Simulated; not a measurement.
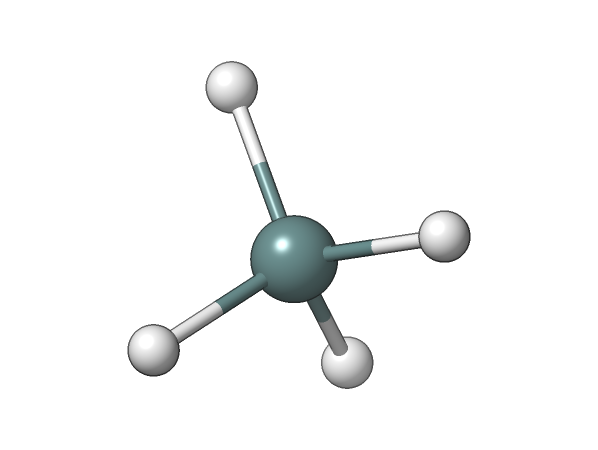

The picture shows a molecular structure as a ball-and-stick model. Colours: germanium teal, hydrogen white.

What does the picture show?

The molecule is GeH4. This geometry has Td symmetry. Coordination: 1 Ge tetrahedral.

More results for the same structure follow; atom numbers are the same in all pictures, views and colours differ. The computed structure is the end point of a PBE0-D4/def2-TZVP optimisation.

Electronic properties

Properties computed with RKS PBE0-D4/def2-TZVPP.

Estimate the HOMO–LUMO gap.

Answer. 10.72 eV.

Give the HOMO energy (Kohn–Sham orbital) at this level.

Answer. −9.65 eV.

Vibrations

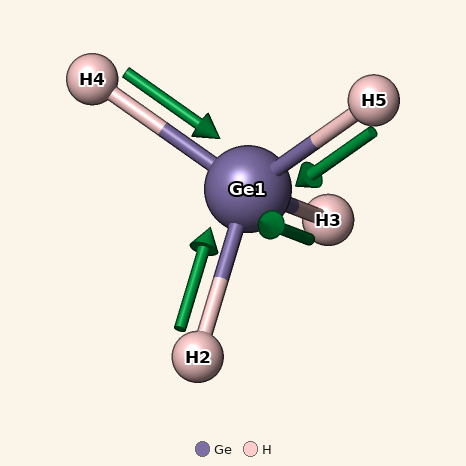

The arrows show one normal mode. Harmonic vibrations computed with RKS PBE0-D4/def2-TZVP at a stationary point of the same level.

What kind of motion is it?

Answer. Mostly in-phase stretching of 4 Ge–H bonds.

Estimate its harmonic wavenumber.

Answer. 2169 cm⁻¹; it is mode 6 of 9 counted from the lowest.

Charges

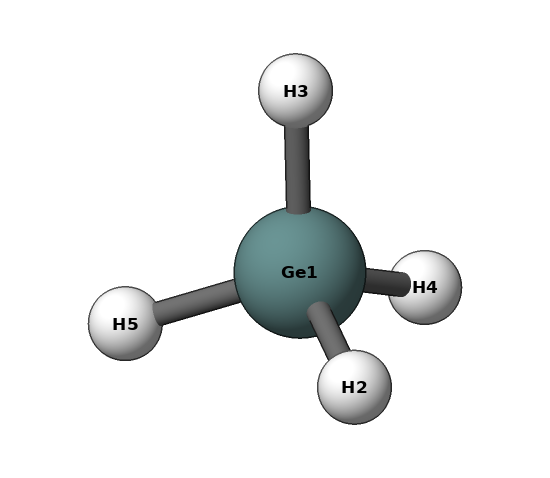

The questions are on Mulliken charges. Method: RKS PBE0-D4/def2-TZVP.

List the Mulliken charges.

```csv
atom,value (e)
Ge1,−0.03
H2,0.01
H3,0.01
H4,0.01
H5,0.01
```

Mulliken values depend strongly on the basis set and can even reverse the polarity of a bond.

Wall-clock times with 5 atoms in the input: PBE0-D4/def2-TZVPP, 0.46 s; PBE0-D4/def2-TZVP relaxation, 1.1 s; PBE0-D4/def2-TZVP vibrational analysis, 7 s. They ran on 4 threads of AMD EPYC 7R13. Launch command: `dft run in.yaml --threads 4 --pin off --events-out ev --progress --plain --max-ram 63488MiB --backend cpu`. The times give a sense of scale, and aren't a controlled comparison. The hosts were shared, and the program was a development build.
